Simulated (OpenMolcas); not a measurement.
SiO: single-point calculation

- system: SiO, SMILES O=[Si]
- method: CASSCF/cc-pVDZ (OpenMolcas 26.06)

The geometry comes from this level: PBE0-D4/def2-TZVP.

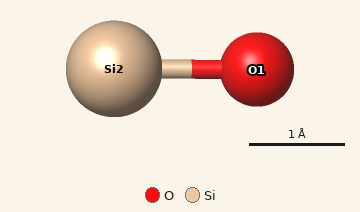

Figure 1. The input geometry (ball-and-stick view, seen on its broad side; atoms are numbered from 1 in the order of the input). Bond lengths as drawn: O–Si 1.51 Å.

**Input**
```
* OSi CASSCF

&GATEWAY
  Coord
  2
  angstrom
  O       -0.640700       0.231500      -0.324000
  Si       0.640700      -0.231500       0.324000
  Basis
  cc-pVDZ
  Group
  NoSym

&SEWARD

&RASSCF
  FileOrb
  $CurrDir/step2.RasOrb
  Spin
  1
  Nactel
  10 0 0
  Inactive
  6
  Ras2
  8
  OrbListing
  NoCore
```

Hardware: 1 thread of Intel Xeon @ 2.90GHz (Ice Lake), 64 GiB of memory available, shared host.

Launched with:
```bash
export MOLCAS_MEM=1860
pymolcas step18.inp > step18.log
```

**The program's output**
```
--- Start Module: gateway ---

                                              &GATEWAY

                       available to each process: 1.9 GB of memory, 1 thread

++    Symmetry information:
      ---------------------

                    Character Table for C1

                             E
                    a        1  x, y, xy, Rz, z, xz, Ry, yz, Rx, I
--

++    Basis set information:
      ----------------------

      Basis set label: O.CC-PVDZ.........

      Electronic valence basis set:
      ------------------
      Associated Effective Charge   8.000000 au
      Associated Actual Charge      8.000000 au
      Nuclear Model: Point charge

      Shell  nPrim  nBasis  Cartesian Spherical Contaminant
         s       9       3        X
         p       4       2        X
         d       1       1                 X

      Basis set label: SI.CC-PVDZ.........

      Electronic valence basis set:
      ------------------
      Associated Effective Charge  14.000000 au
      Associated Actual Charge     14.000000 au
      Nuclear Model: Point charge

      Shell  nPrim  nBasis  Cartesian Spherical Contaminant
         s      12       4        X
         p       8       3        X
         d       1       1                 X
--

++    Molecular structure info:
      -------------------------

                    ************************************************
                    **** Cartesian Coordinates / bohr, angstrom ****
                    ************************************************

     Center  Label                x              y              z                     x              y              z
        1      O1              -1.210748       0.437472      -0.612271             -0.640700       0.231500      -0.324000
        2      SI2              1.210748      -0.437472       0.612271              0.640700      -0.231500       0.324000
--

            Nuclear Potential Energy             39.28333234 au

--- Stop Module: gateway /rc=_RC_ALL_IS_WELL_ ---

--- Start Module: seward ---

                                              &SEWARD

                       available to each process: 1.9 GB of memory, 1 thread

               SEWARD will generate:
                  Multipole Moment integrals up to order  2
                  Kinetic Energy integrals
                  Nuclear Attraction integrals (point charge)
                  One-Electron Hamiltonian integrals
                  Velocity integrals
                  Orbital angular momentum around (  0.3299  -0.1192   0.1668 )
                  Velocity quadrupole around (  0.3299  -0.1192   0.1668 )
                  Two-Electron Repulsion integrals

                   Integrals are discarded if absolute value <: 1.00E-14
                   Integral cutoff threshold is set to       <: 1.00E-16

            Nuclear Potential Energy             39.28333234 au

      Basis set specifications :
      Symmetry species         a
      Basis functions           32

--- Stop Module: seward /rc=_RC_ALL_IS_WELL_ ---

--- Start Module: rasscf ---

                                              &RASSCF

                       available to each process: 1.9 GB of memory, 1 thread

      Header of the ONEINT file:
      --------------------------

      OrdInt status: non-squared

      Cartesian coordinates in angstrom:
      -----------------------------------------------------
      No.  Label        X            Y            Z
      -----------------------------------------------------
       1   O1        -0.64070000   0.23150000  -0.32400000
       2   SI2        0.64070000  -0.23150000   0.32400000
      -----------------------------------------------------
      Nuclear repulsion energy =   39.28333234

++    Wave function specifications:
      -----------------------------

      Number of closed shell electrons          12
      Number of electrons in active shells      10
      Max number of holes in RAS1 space          0
      Max nr of electrons in RAS3 space          0
      Number of inactive orbitals                6
      Number of active orbitals                  8
      Number of secondary orbitals              18
      Spin quantum number                      0.0
      State symmetry                             1
--

++    Orbital specifications:
      -----------------------

      Symmetry species                           1
                                                 a
      Frozen orbitals                            0
      Inactive orbitals                          6
      Active orbitals                            8
      RAS1 orbitals                              0
      RAS2 orbitals                              8
      RAS3 orbitals                              0
      Secondary orbitals                        18
      Deleted orbitals                           0
      Number of basis functions                 32
--

++    CI expansion specifications:
      ----------------------------

      Number of CSFs                          1176
      Number of spin combinations             1596
      Number of determinants                  3136
      Number of root(s) required                 1
      Root chosen for geometry opt.              1
      CI root used                               1

      highest root included in the CI            1
      max. size of the explicit Hamiltonian    200
--

++    Optimization specifications:
      ----------------------------

      RASSCF algorithm: Conventional
      Maximum number of macro iterations       200
      Maximum number of SX iterations          100
      Threshold for RASSCF energy            1.000E-08
      Threshold for max MO rotation          1.000E-01
      Threshold for max BLB element          1.000E-04
      Level shift parameter                  5.000E-01
      Make Quasi-Newton update
--

      The MO-coefficients are taken from the file:
      step2.RasOrb
      Title: RASSCF average (pseudo-natural) orbitals

      Total molecular charge    0.00

      ************************************************************************************************************************
      *                                            Wave function control section                                             *
      ************************************************************************************************************************

                                         RASSCF iterations: Energy and convergence statistics
                                         ----------------------------------------------------

          iter iter root      energy       change     param      element    value   shift minimum  type update hh:mm:ss
 Nr of preliminary CI iterations:   4
        1   1    6    1  -363.91406759    0.00E+00   4.70E-04    8  23 1  1.58E-04*  0.00   0.00    SX    NO    0:00:00
        2   1    5    1  -363.91406769   -1.01E-07*  1.25E-04    8  23 1  3.23E-05   0.00   0.00    SX    NO    0:00:00
        3   1    5    1  -363.91406769   -6.88E-09   3.70E-05   11  24 1  8.80E-06   0.00   0.00    SX    NO    0:00:00
        4   6    6    1  -363.91407230   -4.60E-06*  3.72E-04    8  23 1 -1.22E-04*  0.00   0.00    SX    NO    0:00:00
        5   3    6    1  -363.91407237   -6.75E-08*  2.31E-04    8  23 1 -4.56E-05   0.00   1.55    QN   YES    0:00:00
        6   3    5    1  -363.91407238   -1.34E-08*  2.52E-05    2  14 1 -1.78E-05   0.00   1.07    QN   YES    0:00:00
        7   1    3    1  -363.91407238   -4.23E-10   8.15E-06    8  23 1  3.61E-06   0.00   1.13    QN   YES    0:00:00
      Convergence after  7 iterations
        8   1    3    1  -363.91407238   -4.91E-11   8.15E-06    2  14 1  1.23E-06   0.00   1.13    QN   YES    0:00:00

      ************************************************************************************************************************
                                                      Wave function printout:
                       occupation of active orbitals, and spin coupling of open shells (u,d: Spin up or down)
      ************************************************************************************************************************

      Note: transformation to natural orbitals
      has been made, which may change the order of the CSFs.

      printout of CI-coefficients larger than  0.05 for root  1
      energy=    -363.914072
      conf/sym  11111111     Coeff  Weight
             1  22222000  -0.96903 0.93902
            10  22220002   0.05900 0.00348
            23  222ud0ud   0.06602 0.00436
            25  222uu0dd  -0.05994 0.00359
            40  22u2du0d   0.06602 0.00436
            41  22u2ud0d  -0.05994 0.00359
            94  22202020   0.10107 0.01022
           112  22ud2ud0   0.09066 0.00822
           171  22022200   0.10107 0.01022
           291  22uu2dd0  -0.08223 0.00676

      Natural orbitals and occupation numbers for root  1
      sym 1:   1.998151   1.996477   1.952148   1.952148   1.974306   0.049755   0.049755   0.027260

      ************************************************************************************************************************
      *                                                    Final results                                                     *
      ************************************************************************************************************************

++    Final optimization conditions:
      ------------------------------

      Average CI energy                            -363.91407238
      RASSCF energy for state  1                   -363.91407238
      Super-CI energy                                -0.00000000
      RASSCF energy change                            0.00000000
      Max change in MO coefficients              -6.013E-05
      Max non-diagonal density matrix element     8.146E-06
      Maximum BLB matrix element                  1.231E-06
      (orbital pair   2,  14 in symmetry   1)
      Norm of electronic gradient            1.899E-06
--

      Final state energy(ies):
      ------------------------

::    RASSCF root number  1 Total energy:   -363.91407238

++    Molecular orbitals:
      -------------------

      Pseudonatural active orbitals and approximate occupation numbers

      Molecular orbitals for symmetry species 1: a

      Orbital                 1         2         3         4         5         6         7         8         9        10
      Energy           -68.8004  -20.4876   -6.1521   -4.2551   -4.2544   -4.2544   -1.1349   -0.5595   -0.4769   -0.4769
      Occ. No.           2.0000    2.0000    2.0000    2.0000    2.0000    2.0000    1.9982    1.9965    1.9521    1.9521

     1 O1     1s         0.0001    0.9992    0.0002    0.0003    0.0000    0.0000    0.0519   -0.0114    0.0000   -0.0000
     2 O1     2s         0.0002   -0.0502    0.0007   -0.0027   -0.0000   -0.0000    0.8230   -0.3990    0.0000   -0.0000
     3 O1     *s        -0.0003   -0.0050   -0.0048    0.0044    0.0000    0.0000   -0.0015   -0.0508    0.0000    0.0000
     4 O1     2px       -0.0001    0.0170    0.0038   -0.0105    0.0018    0.0005   -0.2230    0.1379    0.1238    0.4002
     5 O1     *px       -0.0002   -0.0010   -0.0030    0.0028   -0.0002   -0.0001   -0.0207   -0.0165    0.0025    0.0081
     6 O1     2py        0.0000   -0.0061   -0.0014    0.0038    0.0008    0.0032    0.0806   -0.0498    0.7326    0.1835
     7 O1     *py        0.0001    0.0003    0.0011   -0.0010   -0.0001   -0.0004    0.0075    0.0060    0.0147    0.0037
     8 O1     2pz       -0.0000    0.0086    0.0019   -0.0053   -0.0029    0.0012   -0.1128    0.0697    0.2786   -0.6602
     9 O1     *pz       -0.0001   -0.0005   -0.0015    0.0014    0.0003   -0.0001   -0.0105   -0.0084    0.0056   -0.0133
    10 O1     *d2-       0.0000    0.0000   -0.0003    0.0009    0.0000    0.0003   -0.0011   -0.0011    0.0184    0.0010
    11 O1     *d1-       0.0000    0.0000   -0.0002    0.0005    0.0002    0.0001   -0.0006   -0.0006    0.0072    0.0088
    12 O1     *d0        0.0000    0.0000   -0.0002    0.0005   -0.0003    0.0001   -0.0006   -0.0006    0.0065   -0.0154
    13 O1     *d1+      -0.0000   -0.0001    0.0004   -0.0013   -0.0002    0.0002    0.0016    0.0016    0.0091   -0.0122
    14 O1     *d2+      -0.0000   -0.0000    0.0004   -0.0011    0.0002    0.0002    0.0014    0.0014    0.0104    0.0124
    15 SI2    1s         1.0000    0.0002    0.0002   -0.0001   -0.0000   -0.0000   -0.0032   -0.0011   -0.0000   -0.0000
    16 SI2    2s         0.0001    0.0016    1.0017    0.0003    0.0000   -0.0000   -0.0190    0.0151   -0.0000   -0.0000
    17 SI2    3s         0.0008   -0.0060   -0.0100    0.0109    0.0000    0.0000    0.3052    0.8445   -0.0000   -0.0000
    18 SI2    *s         0.0000   -0.0045   -0.0046    0.0050    0.0000    0.0000    0.0844    0.0325    0.0000    0.0000
    19 SI2    2px       -0.0001   -0.0008   -0.0014    0.8490    0.5044    0.1560    0.0064   -0.0161   -0.0022   -0.0071
    20 SI2    3px        0.0000   -0.0070   -0.0133    0.0098    0.0017    0.0005    0.1411    0.3077    0.0705    0.2278
    21 SI2    *px        0.0001    0.0021    0.0049   -0.0026   -0.0010   -0.0003   -0.0366   -0.0529   -0.0146   -0.0471
    22 SI2    2py        0.0000    0.0003    0.0005   -0.3068    0.2313    0.9233   -0.0023    0.0058   -0.0131   -0.0033
    23 SI2    3py       -0.0000    0.0025    0.0048   -0.0035    0.0008    0.0032   -0.0510   -0.1112    0.4171    0.1045
    24 SI2    *py       -0.0000   -0.0008   -0.0018    0.0009   -0.0005   -0.0019    0.0132    0.0191   -0.0862   -0.0216
    25 SI2    2pz       -0.0000   -0.0004   -0.0007    0.4293   -0.8321    0.3512    0.0032   -0.0082   -0.0050    0.0118
    26 SI2    3pz        0.0000   -0.0035   -0.0067    0.0050   -0.0029    0.0012    0.0714    0.1556    0.1587   -0.3759
    27 SI2    *pz        0.0000    0.0011    0.0025   -0.0013    0.0017   -0.0007   -0.0185   -0.0268   -0.0328    0.0777
    28 SI2    *d2-      -0.0000    0.0001   -0.0011    0.0007   -0.0000   -0.0002   -0.0050    0.0095   -0.0729   -0.0041
    29 SI2    *d1-      -0.0000    0.0001   -0.0006    0.0004   -0.0001   -0.0001   -0.0025    0.0048   -0.0286   -0.0351
    30 SI2    *d0       -0.0000    0.0001   -0.0006    0.0004    0.0002   -0.0001   -0.0025    0.0047   -0.0259    0.0613
    31 SI2    *d1+       0.0001   -0.0002    0.0016   -0.0010    0.0001   -0.0001    0.0070   -0.0133   -0.0362    0.0485
    32 SI2    *d2+       0.0000   -0.0001    0.0014   -0.0009   -0.0001   -0.0001    0.0060   -0.0114   -0.0412   -0.0494

      Orbital                11        12        13        14
      Energy            -0.7170    0.3951    0.3951    0.8138
      Occ. No.           1.9743    0.0498    0.0498    0.0273

     1 O1     1s         0.0056   -0.0000    0.0000    0.1286
     2 O1     2s        -0.2477   -0.0000    0.0000    0.8456
     3 O1     *s         0.1225    0.0000   -0.0000   -0.3005
     4 O1     2px       -0.6829   -0.1714    0.5540    0.9957
     5 O1     *px        0.0326    0.0996   -0.3221   -0.6258
     6 O1     2py        0.2468   -1.0142    0.2540   -0.3598
     7 O1     *py       -0.0118    0.5897   -0.1477    0.2261
     8 O1     2pz       -0.3453   -0.3857   -0.9139    0.5035
     9 O1     *pz        0.0165    0.2243    0.5314   -0.3165
    10 O1     *d2-       0.0135    0.0000   -0.0000   -0.0010
    11 O1     *d1-       0.0068    0.0000   -0.0000   -0.0005
    12 O1     *d0        0.0067    0.0000    0.0000   -0.0005
    13 O1     *d1+      -0.0189    0.0000    0.0000    0.0015
    14 O1     *d2+      -0.0163    0.0000   -0.0000    0.0012
    15 SI2    1s        -0.0031   -0.0000   -0.0000   -0.0201
    16 SI2    2s        -0.0104   -0.0000   -0.0000   -0.1749
    17 SI2    3s        -0.2983   -0.0000   -0.0000   -0.9784
    18 SI2    *s         0.3381    0.0000    0.0000    0.6680
    19 SI2    2px       -0.0346    0.0027   -0.0086    0.0669
    20 SI2    3px        0.5296    0.1459   -0.4716    1.1952
    21 SI2    *px       -0.2592   -0.0348    0.1125   -0.5694
    22 SI2    2py        0.0125    0.0158   -0.0040   -0.0242
    23 SI2    3py       -0.1914    0.8634   -0.2163   -0.4318
    24 SI2    *py        0.0937   -0.2060    0.0516    0.2057
    25 SI2    2pz       -0.0175    0.0060    0.0143    0.0338
    26 SI2    3pz        0.2678    0.3284    0.7781    0.6044
    27 SI2    *pz       -0.1311   -0.0784   -0.1856   -0.2879
    28 SI2    *d2-       0.0332   -0.1261    0.0071    0.0489
    29 SI2    *d1-       0.0168   -0.0494    0.0607    0.0247
    30 SI2    *d0        0.0164   -0.0447   -0.1060    0.0242
    31 SI2    *d1+      -0.0465   -0.0625   -0.0839   -0.0684
    32 SI2    *d2+      -0.0399   -0.0712    0.0855   -0.0588
--

      Von Neumann Entropy (Root   1) =  0.44010

      Mulliken population analysis for root number:  1
      -----------------------------------------------

++    Molecular charges:
      ------------------

      Mulliken charges per centre and basis function type
      ---------------------------------------------------

                O1      SI2
      1s       2.0012  2.0000
      2s       1.8752  2.0030
      2px      1.5892  2.0002
      2pz      1.4921  2.0003
      2py      1.4757  2.0003
      3s       0.0000  1.7590
      3px      0.0000  0.8487
      3pz      0.0000  0.6143
      3py      0.0000  0.5749
      *s      -0.0501  0.0506
      *px     -0.0357 -0.2073
      *pz      0.0132 -0.1290
      *py      0.0214 -0.1158
      *d2+     0.0029  0.0480
      *d1+     0.0032  0.0496
      *d0      0.0018  0.0376
      *d1-     0.0010  0.0189
      *d2-     0.0029  0.0528
      Total    8.3939 13.6061

      N-E     -0.3939  0.3939

      Total electronic charge=   22.000000

      Total            charge=   -0.000000
--

      Expectation values of various properties for root number:  1
      -----------------------------------------------------------

++    Molecular properties:
      ---------------------

      Charge (e):
                      =   -0.0000
      Dipole Moment (debye):
      Origin of the operator (angstrom)=    0.1746   -0.0631    0.0883
                   X=  2.0610E+00               Y= -7.4470E-01               Z=  1.0423E+00           Total=  2.4267E+00
      Quadrupole Moment (debye*angstrom):
      Origin of the operator (angstrom)=    0.1746   -0.0631    0.0883
                  XX= -1.9216E+01              XY=  1.0158E+00              XZ= -1.4217E+00              YY= -1.6771E+01
                  YZ=  5.1368E-01              ZZ= -1.7123E+01
      In traceless form (debye*angstrom)
                  XX= -2.2683E+00              XY=  1.5237E+00              XZ= -2.1325E+00              YY=  1.3981E+00
                  YZ=  7.7053E-01              ZZ=  8.7024E-01
--

      Average orbitals are written to the RASORB file
      Natural orbitals for root   1 are written to the RASORB.1 file
      Spin density orbitals for root   1 are written to the SPDORB.1 file

--- Stop Module: rasscf /rc=_RC_ALL_IS_WELL_ ---

.##################.
.# Happy landing! #.
.##################.

    Timing: Wall=1.73 User=1.44 System=0.29
```

**Summary**

- outcome: converged
- total energy: −363.914072 hartree
- CASSCF energy: −363.914072 hartree
- basis functions: 32
- wall time: 1.9 s
- peak memory: 0.37 GiB
